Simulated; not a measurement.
# Cr3Pd: magnetic states

This session on Cr3Pd sets out to relax the cell, then find which magnetic order is lowest, then follow the energy without spin against volume.

Program: an electronic-structure code. Level of theory: DFT PBEsol, scalar-relativistic, plane waves, PAW. These are calculated values, not measurements.

### Step 1. The starting structure

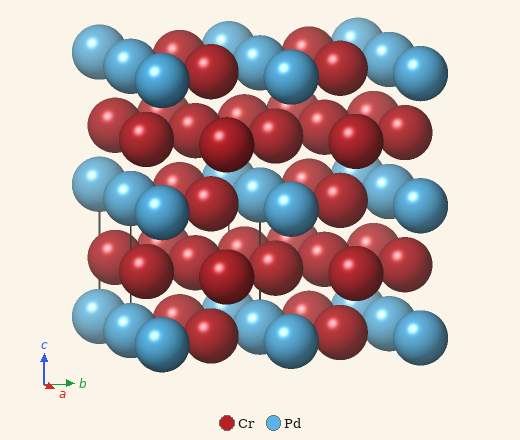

The starting structure, seen slightly off an axis (chromium red, palladium blue). 2×2×2 cells are drawn. Atoms on the faces are drawn again on the opposite ones.

Structure file:

```
CELL_PARAMETERS angstrom
3.68970 0.00000 0.00000
0.00000 3.68970 0.00000
0.00000 0.00000 3.68970
ATOMIC_POSITIONS crystal
Cr 0.00000 0.50000 0.50000
Cr 0.50000 0.00000 0.50000
Cr 0.50000 0.50000 0.00000
Pd 0.00000 0.00000 0.00000
```

This is a hypothetical structure, made by putting the elements on a prototype's sites.

### Step 2. Probe: one point at the start

Input file input.yaml:

```yaml
crystal:
  lattice:
    - [3.6897043949, 0.0, 0.0]
    - [0.0, 3.6897043949, 0.0]
    - [0.0, 0.0, 3.6897043949]
  atoms:
    - { symbol: Cr, position: [0.0, 0.5, 0.5], spin: 3.0 }
    - { symbol: Cr, position: [0.5, 0.0, 0.5], spin: 3.0 }
    - { symbol: Cr, position: [0.5, 0.5, 0.0], spin: 3.0 }
    - { symbol: Pd, position: [0.0, 0.0, 0.0] }
basis:
  ecutwfc: 420
kpoints:
  mp_grid: { grid: [6, 6, 6] }
hamiltonian:
  xc: pbesol
scf:
  occupations: { method: gaussian, width: 0.1 }
  lower_state_search: "off"
output:
  forces: true
  stress: true
  eigenvalues: true
  populations: true
magnetization:
  spin_polarized: true
```

Standard output, cut to the lines that bear on the results:

```text
Warning: RAYON_NUM_THREADS=2 ignored (pool sized by the plan → 2); use --threads N
[...]
Pseudopotentials: kind: paw
Pseudopotential: Cr, paw, valence charge 14, recommended cutoff 420 eV (normal), Cr.paw
Pseudopotential: Pd, paw, valence charge 18, recommended cutoff 420 eV (normal), Pd.paw
Functional definition: PBEsol
[...]
Crystal: 4 atoms, lattice volume = 50.231 Å³
Basis set: ecut = 420 eV, 1021 PW (Γ), exchange–correlation on 50×50×50 points (8 copies of the dense FFT grid, shifted against one another)
Bands: 42, of which v1, the nominal top of the filled ones, is band 30 counted from 1 (29 counted from 0)
Symmetry: 48 space group operations
Space group: Pm-3m (ITA 221), of the structure as read, at distance tolerance 3.7e-5 Å
Magnetic group: BNS 221.92 (UNI 1594), of the structure as read, at distance tolerance 3.7e-5 Å
k-points: 20 of 216
[...]
Starting moments: Σ|m| = 9 μB on 3 of 4 sites
[...]
SCF iter   1: F=—  HF=-16964.140904 eV  |F-HF|=—  |Δ(HF+E_count)|=         —  Δρ=2.15e-1 (↑2.15e-1 ↓2.04e-1)  dr2=1.27e2  dr2_m=3.07e0  M=4.321 μB ∫|m|=5.364 μB  β_m=0.30  ethr=3.10e-3  ⟨swp⟩=5.3  Hψ=5334  notcnv=0
[...]
spin=Collinear: Kerker preconditioning applied to the charge; magnetization (m = ρ↑ − ρ↓) channel mixes plain (no charge-response kernel on spin).
[...]
spin-set hold released at iteration 6 (the charge has settled, or the pull on large starting moments outlasts its swing): the magnetisation degrees of freedom join the quasi-Newton model from the next iteration; the mixer history was flushed
[...]
SCF iter  18: F=-16953.200562 eV  HF=-16953.200562 eV  |F-HF|=1.52e-9  |Δ(HF+E_count)|=   1.97e-9  Δρ=7.73e-7 (↑7.73e-7 ↓6.78e-7)  dr2=1.64e-9  dr2_m=9.98e-12  M=-0.000 μB ∫|m|=0.000 μB  ethr=1.12e-11  ⟨swp⟩=1.0  Hψ=3929  notcnv=0
WARN: the starting moments were not kept: the SCF closed with an absolute magnetisation of 9.6e-6 μB, where they sum to 9 μB in size (3 sites). That is at most 0.1 of that sum. Measured as dr2_m measures the in/out step, that magnetisation stands 2.5e-11 eV from none, at or under the [...]
SCF converged after 18 iterations
Magnetization: -0.0000 μB (30.0000 up, 30.0000 down)
Absolute magnetization: 0.0000 μB (∫|ρ↑−ρ↓|, with the PAW one-centre terms)
Spin contamination: 0.0000 ħ² per cell (⟨S²⟩ above its minimum at these occupations)
Per-site moments (μB) at R_I (Å): [(-2.6254524547132676e-6, 1.0762186867606338), (-2.6254524541449284e-6, 1.0762186867606338), (-2.6254524543160367e-6, 1.0762186867606338), (-9.641052982395767e-7, 1.0762186867606338)]
Free energy (F): -16953.200562 eV
[...]
E sigma→0 (E₀):  -16953.185491 eV
Entropy (-TS):   -0.030141 eV (-7.535 meV/atom)
Fermi energy:    19.147107 eV
[...]
--- Forces (eV/Å), atoms counted from 1 ---
  atom   1  Cr     0.00000000    -0.00000000    -0.00000000
  atom   2  Cr     0.00000000    -0.00000000    -0.00000000
  atom   3  Cr     0.00000000    -0.00000000    -0.00000000
  atom   4  Pd     0.00000000     0.00000000     0.00000000
[...]
--- Stress (GPa, compression-positive) ---
       -8.406883       0.000000       0.000000
        0.000000      -8.406883       0.000000
        0.000000       0.000000      -8.406883
  P = ⅓ Tr σ = -8.4069 GPa (-84.069 kbar)
--- Band table (eV; the first three rows and the last of 40) ---
[...]
--- Löwdin populations: 4 sites ---
  site symbol       q [e]    m [muB]
     0     Cr     14.1194    -0.0000
     1     Cr     14.1194    -0.0000
     2     Cr     14.1194    -0.0000
     3     Pd     17.0551    -0.0000
  spilling = 0.009780 (of n_electrons = 60.000000)
```

Wall time 3.9 s (2 threads of an x86-64 CPU, shared host); peak memory 0.41 GiB.

Per atom:

```tsv
atom	Löwdin electrons
Cr1	14.12
Cr2	14.12
Cr3	14.12
Pd4	17.05
```

The Löwdin counts miss 0.59 of the 60 electrons, which the atomic orbitals do not span, so they are no charges.

The probe gives pressure -8.4 GPa, largest force 0.00 eV/Å, gap on this mesh none (metal). Stress or forces are large, so a loose relaxation on a coarse mesh comes first.

### Step 3. Coarse relaxation

Input file input.yaml:

```yaml
crystal:
  lattice:
    - [3.6897043949, 0.0, 0.0]
    - [0.0, 3.6897043949, 0.0]
    - [0.0, 0.0, 3.6897043949]
  atoms:
    - { symbol: Cr, position: [0.0, 0.5, 0.5] }
    - { symbol: Cr, position: [0.5, 0.0, 0.5] }
    - { symbol: Cr, position: [0.5, 0.5, 0.0] }
    - { symbol: Pd, position: [0.0, 0.0, 0.0] }
basis:
  ecutwfc: 420
kpoints:
  mp_grid: { grid: [6, 6, 6] }
hamiltonian:
  xc: pbesol
scf:
  occupations: { method: gaussian, width: 0.1 }
output:
  forces: true
  stress: true
  eigenvalues: true
relax:
  adjacent_minimum: "off"
  f_tol: 0.05
  max_steps: 80
  cell: { stress_tol: 0.5 }
```

Standard output:

```text
Warning: RAYON_NUM_THREADS=2 ignored (pool sized by the plan → 2); use --threads N
Engine: dft, x86_64-unknown-linux-gnu
[... 4 set-up lines as earlier in the session ...]
  exchange = pbesol_x
  correlation = pbesol_c
Crystal: 4 atoms, lattice volume = 50.231 Å³
Basis set: ecut = 420 eV, 1021 PW (Γ), exchange–correlation on 50×50×50 points (8 copies of the dense FFT grid, shifted against one another)
Bands: 36, of which v1, the nominal top of the filled ones, is band 30 counted from 1 (29 counted from 0)
[... 2 set-up lines as earlier in the session ...]
k-points: 20 of 216
Non-local potential: Cr, projectors of the file, l = 0: 3, l = 1: 2, l = 2: 3, l = 3: 1
Non-local potential: Pd, projectors of the file, l = 0: 2, l = 1: 2, l = 2: 2, l = 3: 1
PAW form: soft (Blöchl's): semilocal exchange-correlation on the pseudo side does not see the compensation charge
PAW frozen core: Cr, regenerated for the run's functional, and the local potential with it (the file was generated under x = pbe(κ = 0.804, μ = 0.2195149727645171), c = pbe(β = 0.06672455060314922))
PAW frozen core: Pd, regenerated for the run's functional, and the local potential with it (the file was generated under x = pbe(κ = 0.804, μ = 0.2195149727645171), c = pbe(β = 0.06672455060314922))
PAW one-centre angular grid: Cr, 590 points (default); XC on 64 Gauss nodes
PAW one-centre angular grid: Pd, 590 points (default); XC on 64 Gauss nodes
Initial density: superposition of atomic densities (neutral atoms: chi_scale 0, normalization atom), corrected by the library's trained network
Initial wavefunctions: pseudopotential atomic-orbital guess
Functional: x = pbesol(κ = 0.804, μ = 0.12345679012345678), c = pbesol(β = 0.046)
SCF iter   1: F=—  HF=-16953.214978 eV  |F-HF|=—  |Δ(HF+E_count)|=         —  Δρ=1.26e-2  dr2=6.59e-2  ethr=1.77e-3  ⟨swp⟩=4.1  Hψ=2232  notcnv=0
preconditioner: auto → Kerker (q_TF=auto, 2.810 Å⁻¹)  [metal: Δε(μ)=0.011 eV  Ē_g=3.817 eV  σ=0.100 eV  W_gap=0.06  n_scr=18 (ndim 8)  ℏωp=27.7 eV  f_vac=0.000  D(μ)=5.97/eV (n_scr^D=80)]
SCF iter   2: F=—  HF=-16953.201508 eV  |F-HF|=—  |Δ(HF+E_count)|=   1.35e-2  Δρ=3.79e-3  dr2=5.94e-3  ethr=1.10e-4  ⟨swp⟩=2.0  Hψ=1214  notcnv=0  defer=19
SCF iter   3: F=—  HF=-16953.200682 eV  |F-HF|=—  |Δ(HF+E_count)|=   8.27e-4  Δρ=1.31e-3  dr2=4.21e-4  ethr=9.90e-6  ⟨swp⟩=1.9  Hψ=816  notcnv=0  defer=19
SCF iter   4: F=—  HF=-16953.200652 eV  |F-HF|=—  |Δ(HF+E_count)|=   2.93e-5  Δρ=3.64e-4  dr2=3.96e-5  ethr=7.02e-7  ⟨swp⟩=2.1  Hψ=990  notcnv=0  defer=19
SCF iter   5: F=—  HF=-16953.200562 eV  |F-HF|=—  |Δ(HF+E_count)|=   8.98e-5  Δρ=9.20e-5  dr2=2.73e-6  ethr=6.59e-8  ⟨swp⟩=2.4  Hψ=1011  notcnv=0  defer=19
SCF iter   6: F=-16953.200562 eV  HF=-16953.200562 eV  |F-HF|=6.73e-10  |Δ(HF+E_count)|=   3.16e-7  Δρ=1.28e-5  dr2=5.58e-8  ethr=1.67e-10  ⟨swp⟩=4.8  Hψ=2908  notcnv=0
SCF 1 converged in 6 iterations: F = -16953.200562 eV  dr2 = 5.58e-8
relax step   1: F+E_penalty+E_count = -16953.20056214 eV  Δ(F+E_penalty+E_count) = +0.000e0 eV  max|allowed force component| = 4.759e-29 eV/Å  Δτ_max = 0.0000 Å  P = -8.406 GPa  Ω = 50.231 Å³  (6 SCF iters, dr2 threshold 1.00e-7 eV, accepted)
Crystal: 4 atoms, lattice volume = 48.311 Å³
Basis set: ecut = 420 eV, 949 PW (Γ), exchange–correlation on 50×50×50 points (8 copies of the dense FFT grid, shifted against one another)
Initial density: handed on by an earlier stage of this run
Initial wavefunctions: those handed on with the density
iter 1 solved again at ethr=2.02e-4 eV; its pass at ethr=3.10e-3 eV (dr2=1.21e-1 eV) is discarded
SCF iter   1: F=—  HF=-16953.265114 eV  |F-HF|=—  |Δ(HF+E_count)|=         —  Δρ=1.19e-2  dr2=1.22e-1  ethr=2.02e-4  ⟨swp⟩=1.0  Hψ=3100  notcnv=0
preconditioner: auto → Kerker (q_TF=auto, 2.829 Å⁻¹)  [metal: Δε(μ)=0.014 eV  Ē_g=3.945 eV  σ=0.100 eV  W_gap=0.08  n_scr=18 (ndim 8)  ℏωp=28.3 eV  f_vac=0.000  D(μ)=6.08/eV (n_scr^D=80)]
SCF iter   2: F=—  HF=-16953.251855 eV  |F-HF|=—  |Δ(HF+E_count)|=   1.33e-2  Δρ=5.05e-3  dr2=2.49e-2  ethr=2.02e-4  ⟨swp⟩=1.7  Hψ=745  notcnv=0
SCF iter   3: F=—  HF=-16953.248299 eV  |F-HF|=—  |Δ(HF+E_count)|=   3.56e-3  Δρ=1.40e-3  dr2=1.93e-3  ethr=4.15e-5  ⟨swp⟩=1.9  Hψ=784  notcnv=0
SCF iter   4: F=—  HF=-16953.247850 eV  |F-HF|=—  |Δ(HF+E_count)|=   4.49e-4  Δρ=3.77e-4  dr2=8.24e-5  ethr=3.21e-6  ⟨swp⟩=2.0  Hψ=931  notcnv=0
SCF iter   5: F=—  HF=-16953.247805 eV  |F-HF|=—  |Δ(HF+E_count)|=   4.46e-5  Δρ=2.00e-4  dr2=1.36e-5  ethr=1.37e-7  ⟨swp⟩=2.1  Hψ=1081  notcnv=0
SCF iter   6: F=—  HF=-16953.247803 eV  |F-HF|=—  |Δ(HF+E_count)|=   2.48e-6  Δρ=4.24e-5  dr2=8.92e-7  ethr=2.27e-8  ⟨swp⟩=2.0  Hψ=896  notcnv=0
SCF iter   7: F=-16953.247803 eV  HF=-16953.247803 eV  |F-HF|=2.17e-8  |Δ(HF+E_count)|=   2.77e-7  Δρ=9.39e-6  dr2=4.02e-8  ethr=6.67e-10  ⟨swp⟩=5.2  Hψ=2535  notcnv=0
SCF 2 converged in 7 iterations: F = -16953.247803 eV  dr2 = 4.02e-8
relax step   2: F+E_penalty+E_count = -16953.24780268 eV  Δ(F+E_penalty+E_count) = -4.724e-2 eV  max|allowed force component| = 1.203e-29 eV/Å  Δτ_max = 0.0000 Å  P = +1.023 GPa  Ω = 48.311 Å³  energy of the carried Pulay correction = +9.532e-4 eV  (7 SCF iters, dr2 threshold 4.00e-7 eV, accepted)
Crystal: 4 atoms, lattice volume = 48.512 Å³
iter 1 solved again at ethr=2.12e-6 eV; its pass at ethr=3.10e-3 eV (dr2=1.27e-3 eV) is discarded
SCF iter   1: F=—  HF=-16953.248558 eV  |F-HF|=—  |Δ(HF+E_count)|=         —  Δρ=1.24e-3  dr2=1.33e-3  ethr=2.12e-6  ⟨swp⟩=1.1  Hψ=2413  notcnv=0
preconditioner: auto → Kerker (q_TF=auto, 2.827 Å⁻¹)  [metal: Δε(μ)=0.012 eV  Ē_g=3.970 eV  σ=0.100 eV  W_gap=0.07  n_scr=18 (ndim 8)  ℏωp=28.2 eV  f_vac=0.000  D(μ)=5.85/eV (n_scr^D=80)]
SCF iter   2: F=—  HF=-16953.248415 eV  |F-HF|=—  |Δ(HF+E_count)|=   1.42e-4  Δρ=5.26e-4  dr2=2.72e-4  ethr=2.12e-6  ⟨swp⟩=1.7  Hψ=749  notcnv=0
SCF iter   3: F=—  HF=-16953.248307 eV  |F-HF|=—  |Δ(HF+E_count)|=   1.09e-4  Δρ=1.45e-4  dr2=1.91e-5  ethr=4.54e-7  ⟨swp⟩=1.9  Hψ=794  notcnv=0
SCF iter   4: F=—  HF=-16953.248302 eV  |F-HF|=—  |Δ(HF+E_count)|=   4.66e-6  Δρ=2.71e-5  dr2=4.49e-7  ethr=3.19e-8  ⟨swp⟩=2.0  Hψ=957  notcnv=0
iter 5 did not close the SCF: its close was put off for the readings that it lacked (scf_convergence_deferred on its scf_iter line)
SCF iter   5: F=-16953.248302 eV  HF=-16953.248302 eV  |F-HF|=1.31e-7  |Δ(HF+E_count)|=   7.32e-8  Δρ=1.96e-5  dr2=1.31e-7  ethr=7.48e-10  ⟨swp⟩=2.6  Hψ=1258  notcnv=0
SCF iter   6: F=-16953.248302 eV  HF=-16953.248302 eV  |F-HF|=5.49e-9  |Δ(HF+E_count)|=   3.82e-8  Δρ=3.43e-6  dr2=6.94e-9  ethr=2.18e-10  ⟨swp⟩=2.0  Hψ=2245  notcnv=0
SCF 3 converged in 6 iterations: F = -16953.248302 eV  dr2 = 6.94e-9
relax step   3: F+E_penalty+E_count = -16953.24830183 eV  Δ(F+E_penalty+E_count) = -4.992e-4 eV  max|allowed force component| = 1.127e-29 eV/Å  Δτ_max = 0.0000 Å  P = -0.062 GPa  Ω = 48.512 Å³  energy of the carried Pulay correction = +8.516e-4 eV  (6 SCF iters, dr2 threshold 4.00e-7 eV, accepted)
Initial wavefunctions: pseudopotential atomic-orbital guess (no wavefunctions were taken with the density)
iter 1 solved again at ethr=2.99e-8 eV; its pass at ethr=3.10e-3 eV (dr2=1.80e-5 eV) is discarded
SCF iter   1: F=—  HF=-16953.247688 eV  |F-HF|=—  |Δ(HF+E_count)|=         —  Δρ=4.44e-5  dr2=1.55e-7  ethr=2.99e-8  ⟨swp⟩=3.0  Hψ=4017  notcnv=0
preconditioner: auto → Kerker (q_TF=auto, 2.827 Å⁻¹)  [metal: Δε(μ)=0.012 eV  Ē_g=3.965 eV  σ=0.100 eV  W_gap=0.07  n_scr=18 (ndim 8)  ℏωp=28.2 eV  f_vac=0.000  D(μ)=5.87/eV (n_scr^D=80)]
SCF iter   2: F=—  HF=-16953.247607 eV  |F-HF|=—  |Δ(HF+E_count)|=   8.09e-5  Δρ=2.60e-5  dr2=9.41e-8  ethr=2.59e-10  ⟨swp⟩=2.0  Hψ=1264  notcnv=0
iter 3 did not close the SCF: its close was put off for the readings that it lacked (scf_convergence_deferred on its scf_iter line)
SCF iter   3: F=-16953.247607 eV  HF=-16953.247607 eV  |F-HF|=2.03e-9  |Δ(HF+E_count)|=   1.05e-8  Δρ=4.66e-6  dr2=2.08e-9  ethr=1.57e-10  ⟨swp⟩=2.6  Hψ=1181  notcnv=0
iter 4 did not close the SCF: its close was put off for the readings that it lacked (scf_convergence_deferred on its scf_iter line)
SCF iter   4: F=-16953.247607 eV  HF=-16953.247607 eV  |F-HF|=1.38e-10  |Δ(HF+E_count)|=   1.07e-9  Δρ=8.13e-7  dr2=2.93e-10  ethr=3.46e-12  ⟨swp⟩=2.0  Hψ=1233  notcnv=0
iter 5 did not close the SCF: its close was put off for the readings that it lacked (scf_convergence_deferred on its scf_iter line)
SCF iter   5: F=-16953.247607 eV  HF=-16953.247607 eV  |F-HF|=6.18e-11  |Δ(HF+E_count)|=  5.82e-11  Δρ=5.05e-7  dr2=1.13e-10  ethr=1.00e-12  ⟨swp⟩=2.1  Hψ=1013  notcnv=0
SCF iter   6: F=-16953.247607 eV  HF=-16953.247607 eV  |F-HF|=1.82e-11  |Δ(HF+E_count)|=  3.64e-12  Δρ=1.75e-7  dr2=1.85e-11  ethr=1.00e-12  ⟨swp⟩=1.6  Hψ=1560  notcnv=0
SCF 4 converged in 6 iterations: F = -16953.247607 eV  dr2 = 1.85e-11
relax step   4: F+E_penalty+E_count = -16953.24760680 eV  Δ(F+E_penalty+E_count) = +6.950e-4 eV  max|allowed force component| = 1.604e-29 eV/Å  Δτ_max = 0.0000 Å  P = -0.077 GPa  Ω = 48.512 Å³  stress off target by 7.68e-2 GPa  SCF on the basis re-selected at this cell (its energy is not comparable with the rows above)  (6 SCF iters)
basis re-selected at this cell: Δ(F+E_penalty+E_count) = +6.950e-4 eV, ΔP = -0.014 GPa vs the last step (what re-selecting the basis moved, of the pressure what is left beyond the Pulay correction that the steps carried, after the strain that the cell walked since its last selection, with what the two solves' SCF thresholds leave and, on support functions, any second-order correction that the steps lacked; it is no measure of the basis error at this ecutwfc). This SCF's stress stands 7.68e-2 GPa from its target on what of the cell is left free (relax.cell.stress_tol is 5.00e-1 GPa) and its largest allowed force component is 1.60e-29 eV/Å (relax.f_tol is 5.00e-2 eV/Å): within both
SCF converged after 6 iterations
Free energy (F): -16953.247607 eV
Harris-Foulkes:  -16953.247607 eV  (|F-HF|=1.82e-11)
Internal energy: -16953.218271 eV  (E = F + TS)
E sigma→0 (E₀):  -16953.232939 eV
Entropy (-TS):   -0.029336 eV (-7.334 meV/atom)
Fermi energy:    19.966832 eV
--- Per-component energies (eV) ---
  E_band       = -551.190749
  E_kinetic    = 1545.906473
  E_local      = -5210.691381  (includes V_loc(G=0)·N_el)
  E_nonlocal   = 457.064559
  E_hartree    = 2224.434802
  E_xc         = -586.707910
  E_vxc        = -748.156478  (∫ρ·V_xc dr)
  E_paw        = -7184.645889  (= ΣΔE_a)
  E_vpaw       = -1044.184706  (= ΣTr[D̂ρ^β])
  E_aug_tail   = 0.001110  (compensation charges beyond the density's cutoff)
  E_ewald      = -8199.362558
  E_core_change = 0.782523  (= ΣΔE_core)
  E_smearing   = -0.029336  (= −TS)
  E_closure    = 0.000000  (closes the sum)
  Σ components = -16953.247607   (vs F -16953.247607, Δ=0.00e0)
--- Forces (eV/Å), atoms counted from 1 ---
  atom   1  Cr     0.00000000     0.00000000     0.00000000
  atom   2  Cr    -0.00000000     0.00000000     0.00000000
  atom   3  Cr    -0.00000000     0.00000000     0.00000000
  atom   4  Pd     0.00000000    -0.00000000     0.00000000
  max |Σ_I F_I| component: 2.84e-29 eV/Å
--- Stress (GPa, compression-positive) ---
       -0.076757       0.000000       0.000000
       -0.000000      -0.076757      -0.000000
        0.000000      -0.000000      -0.076757
  P = ⅓ Tr σ = -0.0768 GPa (-0.768 kbar)
--- Band table (eV; the first three rows and the last of 20) ---
  k-point 0: bands = ["-65.3815", "-51.2789", "-51.1165", "-51.1165", "-31.1191", "-31.1191", "-31.1191", "-22.9215", "-22.9215", "-22.9215", "-22.6234", "-22.6234", "-22.6234", "-22.3823", "-22.3823", "-22.3823", "11.9877", "14.0533", "14.0533", "14.9437", "14.9437", "14.9437", "15.7884", "18.6743", "18.6743", "18.6743", "20.1590", "20.1590", "21.8289", "21.8289", "21.8289", "21.9112", "21.9112", "22.3066", "22.7164", "22.7164"]
  k-point 1: bands = ["-65.3814", "-51.2694", "-51.1262", "-51.1164", "-31.1192", "-31.1183", "-31.1183", "-22.9026", "-22.9026", "-22.8922", "-22.6303", "-22.6303", "-22.6264", "-22.4215", "-22.3970", "-22.3970", "12.3602", "14.2296", "14.2807", "15.0477", "15.1089", "15.1089", "15.9861", "18.5077", "18.7692", "18.7692", "19.8296", "20.2274", "20.7729", "20.7729", "21.5905", "21.8006", "21.8176", "22.0568", "22.0568", "22.1047"]
  k-point 2: bands = ["-65.3812", "-51.2451", "-51.1509", "-51.1161", "-31.1194", "-31.1167", "-31.1167", "-22.8575", "-22.8575", "-22.8111", "-22.6503", "-22.6503", "-22.6324", "-22.5223", "-22.4276", "-22.4276", "13.3463", "14.6194", "14.7969", "15.2889", "15.5309", "15.5309", "16.4719", "18.1422", "18.6899", "18.7132", "18.7132", "19.8267", "19.8267", "20.4214", "20.4417", "21.0129", "21.2860", "21.2860", "21.3411", "21.7980"]
  k-point 19: bands = ["-65.3805", "-51.1696", "-51.1696", "-51.1696", "-31.1291", "-31.1291", "-31.1291", "-23.0734", "-22.8976", "-22.8976", "-22.8976", "-22.4433", "-22.4433", "-22.4433", "-22.3723", "-22.3723", "14.3842", "14.3842", "14.3842", "15.5681", "16.4931", "16.4931", "18.4646", "18.4646", "18.4646", "19.3210", "19.3210", "19.3210", "20.4954", "20.4954", "20.4954", "20.6304", "21.6861", "21.6861", "21.6861", "21.7688"]
--- Relaxed structure (3 steps of the walk, 3 accepted, 1 SCFs on fresh bases) ---
  F+E_penalty+E_count = -16953.24760680 eV   max|allowed force component| = 1.604e-29 eV/Å   (the final SCF, on the basis selected at the relaxed cell)
  cell:  # Å, volume = 48.5117 Å³
    - [3.647110666372678, 1.2518544638517033e-33, 1.925929944387236e-34]
    - [9.30866139787164e-34, 3.647110666372678, 0.0]
    - [2.8888949165808538e-34, 0.0, 3.647110666372678]
  atoms:
    - { symbol: Cr, position: [-5.3012989400294044e-36, 0.5, 0.5] }
    - { symbol: Cr, position: [0.5, -2.2768399293756826e-36, 0.5] }
    - { symbol: Cr, position: [0.5, 0.5, -2.0389611307770972e-36] }
    - { symbol: Pd, position: [-5.3012989400229784e-36, -1.0194805653915784e-37, 1.3593074205150991e-37] }
```

Run time: 4.2 s. Hardware: 2 threads of an x86-64 CPU, shared host; peak memory 0.42 GiB.

The steps of the relaxation:

| step | E - E(step 1) (eV/cell) | largest force component (eV/Å) | pressure (GPa) | volume (Å³) |
| --- | --- | --- | --- | --- |
| 1 | 0.0000 | 0.0000 | -8.41 | 50.23 |
| 2 | -0.0472 | 0.0000 | 1.02 | 48.31 |
| 3 | -0.0477 | 0.0000 | -0.06 | 48.51 |
| 4 | -0.0470 | 0.0000 | -0.08 | 48.51 |

Step 1 is the start. Step 4 repeats the geometry before it on a plane-wave basis chosen anew for that cell, so its energy need not be comparable with the rows above.

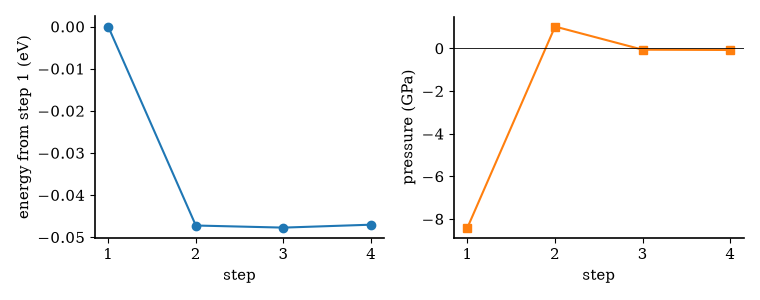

Energy and pressure along the relaxation.

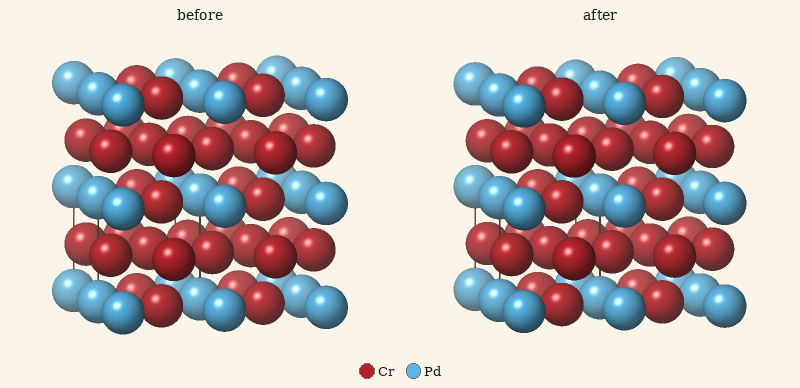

The structure before (left) and after (right) the relaxation, drawn at the same scale.

|  | before | after | change |
| --- | --- | --- | --- |
| a (Å) | 3.690 | 3.647 | -1.2 % |
| b (Å) | 3.690 | 3.647 | -1.2 % |
| c (Å) | 3.690 | 3.647 | -1.2 % |
| volume (Å³/atom) | 12.56 | 12.13 | -3.4 % |
| shortest distance (Å) | 2.609 | 2.579 | -1.2 % |
| space group (0.01 Å) | Pm-3m | Pm-3m | same |

Forces and stress were held to the start's 48 operations: a distortion of lower symmetry was not tested.

(Part 1 of 2 ends here.)
